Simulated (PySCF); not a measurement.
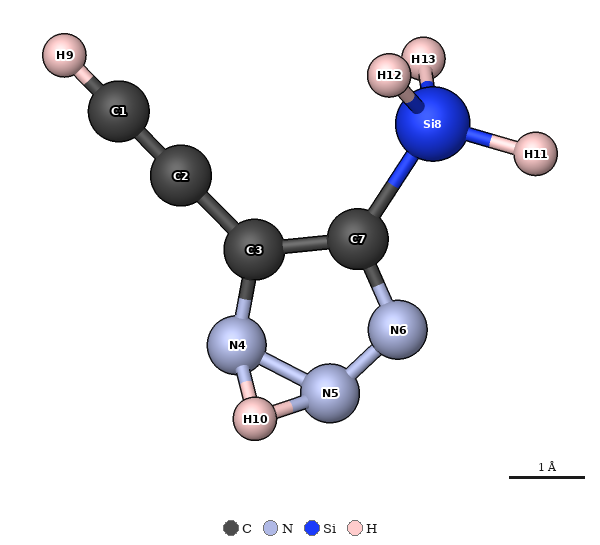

**Figure 1.** The structure as given in the input (ball-and-stick view, seen on its broad side; atoms are numbered from 1 in the order of the input). Bond lengths as drawn: C–C 1.20 to 1.41 Å, C–H 1.05 Å, C–N 1.33 to 1.34 Å, C–Si 1.87 Å, H–N 1.19 to 1.20 Å, H–Si 1.46 to 1.47 Å and N–N 1.29 to 1.41 Å.

**C$_{4}$H$_{5}$N$_{3}$Si: saddle-point search**

- system: C$_{4}$H$_{5}$N$_{3}$Si
- method: B3LYP-D3(BJ)/def2-SVP saddle search from the GFN2-xTB point and Hessian, gas phase (PySCF 2.14.0)

Input:
```
{"job": {"xc": "B3LYP", "basis": "def2-SVP", "kind": "refine"}, "charge": 0, "multiplicity": 1}
C     -1.930454    -2.085436    -0.136403
C     -0.876367    -1.510313    -0.138583
C      0.345158    -0.822473    -0.125265
N      1.537975    -1.410808    -0.264961
N      2.484346    -0.364794    -0.167798
N      1.879006     0.761408     0.019943
C      0.560842     0.569443     0.007497
Si    -0.681825     1.968203     0.101874
H     -2.849882    -2.589796    -0.140938
H      2.498167    -1.376776     0.453925
H      0.052916     3.212395     0.295138
H     -1.563687     1.676394     1.236433
H     -1.456194     1.972552    -1.140861
```

The first line tells a small driver script what to run in PySCF; the rest is the geometry in Å.

Launched with:
```bash
OMP_NUM_THREADS=1 python <driver script> task.json out
```

The program's output:
```
step      E/eV     max force
  0    -16563.34871   1.6069
  1    -16563.50193   0.5629
  2    -16563.51292   0.1327
  3    -16563.51363   0.0229
  4    -16563.51368   0.0114
```

Trajectory as extended XYZ (Å, eV, eV/Å), 5 frames, from step=0 to step=4:
```
13
Properties=species:S:1:pos:R:3:forces:R:3 step=0 energy=-16563.34871
C    -1.9305   -2.0854   -0.1364   -0.2470  -0.0900  -0.0110
C    -0.8764   -1.5103   -0.1386    0.5160   0.1470   0.0370
C     0.3452   -0.8225   -0.1253   -0.0610   0.3650   0.2790
N     1.5380   -1.4108   -0.2650   -0.1920  -0.4970  -0.9060
N     2.4843   -0.3648   -0.1678    0.5030   0.0530  -1.0620
N     1.8790    0.7614    0.0199    0.4730   1.1840   0.5470
C     0.5608    0.5694    0.0075   -0.3270  -0.1380  -0.2560
Si   -0.6818    1.9682    0.1019    0.1500  -0.4140   0.0270
H    -2.8499   -2.5898   -0.1409   -0.9490  -0.5180  -0.0030
H     2.4982   -1.3768    0.4539    0.5500  -0.6880   1.3440
H     0.0529    3.2124    0.2951    0.2060   0.4800   0.0580
H    -1.5637    1.6764    1.2364   -0.3290   0.0210   0.3290
H    -1.4562    1.9726   -1.1409   -0.2920   0.0960  -0.3830
13
Properties=species:S:1:pos:R:3:forces:R:3 step=1 energy=-16563.50193
C    -1.9405   -2.0849   -0.1172   -0.1750  -0.1210   0.0130
C    -0.8693   -1.5276   -0.1320    0.2330   0.1190  -0.0070
C     0.3587   -0.8291   -0.1424   -0.0360   0.1510   0.0470
N     1.5549   -1.4229   -0.3109    0.2200  -0.2270   0.0150
N     2.5098   -0.3693   -0.2229    0.2750  -0.3490  -0.0370
N     1.9028    0.7643   -0.0077    0.1200   0.5360   0.1230
C     0.5765    0.5641   -0.0184   -0.1480  -0.0780  -0.0600
Si   -0.6813    1.9574    0.1025    0.0270  -0.0790   0.0030
H    -2.8750   -2.5963   -0.1043   -0.3230  -0.1550   0.0000
H     2.4740   -1.3577    0.5491   -0.0730   0.0340  -0.1090
H     0.0428    3.2169    0.3633    0.0680   0.1510   0.0250
H    -1.6153    1.6477    1.2096   -0.1080  -0.0090   0.1040
H    -1.4381    2.0373   -1.1686   -0.0810   0.0260  -0.1170
13
Properties=species:S:1:pos:R:3:forces:R:3 step=2 energy=-16563.51292
C    -1.9443   -2.0941   -0.1076   -0.0290  -0.0100  -0.0130
C    -0.8691   -1.5338   -0.1352    0.0170   0.0030   0.0150
C     0.3646   -0.8318   -0.1471    0.0020  -0.0150   0.0050
N     1.5657   -1.4276   -0.3170   -0.0960  -0.0380  -0.0680
N     2.5228   -0.3756   -0.2213    0.0060   0.0820  -0.0470
N     1.9141    0.7683    0.0013    0.0000   0.0120   0.0090
C     0.5835    0.5617   -0.0188    0.0040   0.0070  -0.0020
Si   -0.6819    1.9561    0.1030   -0.0410   0.0440  -0.0110
H    -2.8938   -2.5974   -0.0903    0.0210   0.0070   0.0010
H     2.4787   -1.3589    0.5355    0.0620  -0.0480   0.1070
H     0.0347    3.2279    0.3783    0.0080  -0.0180   0.0010
H    -1.6430    1.6515    1.2004    0.0280  -0.0140  -0.0130
H    -1.4321    2.0538   -1.1814    0.0160  -0.0120   0.0160
13
Properties=species:S:1:pos:R:3:forces:R:3 step=3 energy=-16563.51363
C    -1.9444   -2.0976   -0.1093   -0.0160  -0.0050   0.0090
C    -0.8705   -1.5345   -0.1307    0.0180   0.0090  -0.0110
C     0.3622   -0.8308   -0.1450   -0.0030   0.0000   0.0050
N     1.5627   -1.4264   -0.3190   -0.0010  -0.0020   0.0120
N     2.5203   -0.3724   -0.2243    0.0010   0.0020   0.0050
N     1.9111    0.7703    0.0008    0.0060   0.0000  -0.0070
C     0.5807    0.5631   -0.0172   -0.0030   0.0000  -0.0040
Si   -0.6823    1.9605    0.1020    0.0030  -0.0120   0.0040
H    -2.8917   -2.6036   -0.0908    0.0030  -0.0020  -0.0050
H     2.4786   -1.3604    0.5378   -0.0040   0.0030  -0.0080
H     0.0414    3.2268    0.3804   -0.0030  -0.0010  -0.0010
H    -1.6402    1.6498    1.1991    0.0010   0.0030  -0.0030
H    -1.4279    2.0551   -1.1837   -0.0010   0.0050   0.0030
13
Properties=species:S:1:pos:R:3:forces:R:3 step=4 energy=-16563.51368
C    -1.9446   -2.0990   -0.1089    0.0020  -0.0010  -0.0070
C    -0.8714   -1.5344   -0.1304   -0.0010   0.0030   0.0110
C     0.3610   -0.8306   -0.1424    0.0040  -0.0020  -0.0090
N     1.5612   -1.4275   -0.3134    0.0020  -0.0080  -0.0060
N     2.5193   -0.3736   -0.2248    0.0030   0.0040  -0.0040
N     1.9108    0.7704   -0.0053    0.0030   0.0040   0.0020
C     0.5803    0.5636   -0.0213   -0.0030   0.0010   0.0030
Si   -0.6814    1.9609    0.1018   -0.0010   0.0050  -0.0070
H    -2.8900   -2.6085   -0.0965   -0.0060  -0.0020   0.0030
H     2.4776   -1.3574    0.5414    0.0020  -0.0040   0.0080
H     0.0441    3.2263    0.3794   -0.0010   0.0010   0.0010
H    -1.6357    1.6502    1.2014   -0.0030  -0.0010   0.0020
H    -1.4314    2.0597   -1.1810    0.0000   0.0000   0.0020
```

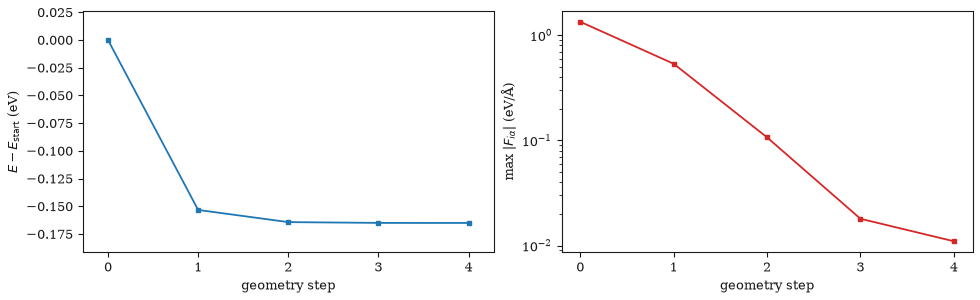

**Figure 2.** Progress of the saddle-point search, step by step (steps are counted from 0).

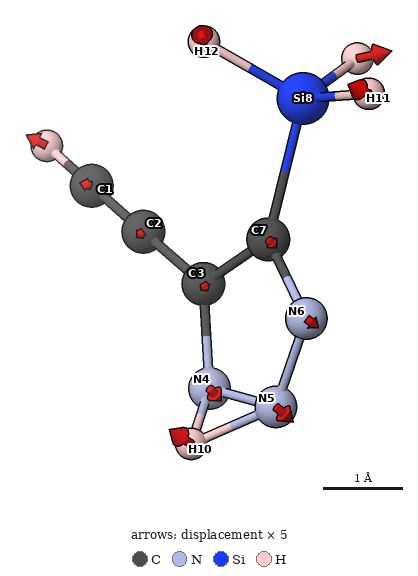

**Figure 3.** The starting structure with the displacements as red arrows, magnified 5 times (ball-and-stick view, seen at a tilt). The two geometries are laid on each other by the best rigid fit. The energy falls by 0.165 eV in 4 geometry steps. Largest force component: 1.3 eV/Å at the start, 0.011 eV/Å at the end. H13 moves most after the best rigid fit: 0.099 Å. Largest moves by element: H 0.099 Å, N 0.067 Å, C 0.035 Å, Si 0.007 Å. Among the contacts that change: N5–H10 1.188 → 1.248 Å, N4–H10 1.200 → 1.255 Å, Si8–H11 1.458 → 1.485 Å, C1–H9 1.049 → 1.074 Å. Among the angles that change: N6–N5–H10 132.2° → 124.6°, C3–N4–H10 129.7° → 122.5°, N4–H10–N5 72.6° → 69.5°. (Atoms are counted from 1 in the order of the input.)

Summary:

```tsv
quantity	value
outcome	converged
total energy	−608.697906 hartree
hardware	1 CPU thread, shared host
wall time	60 s
peak memory	0.65 GiB
```

Hardware used: one thread of Arm Neoverse V1. The machine was shared with other jobs.
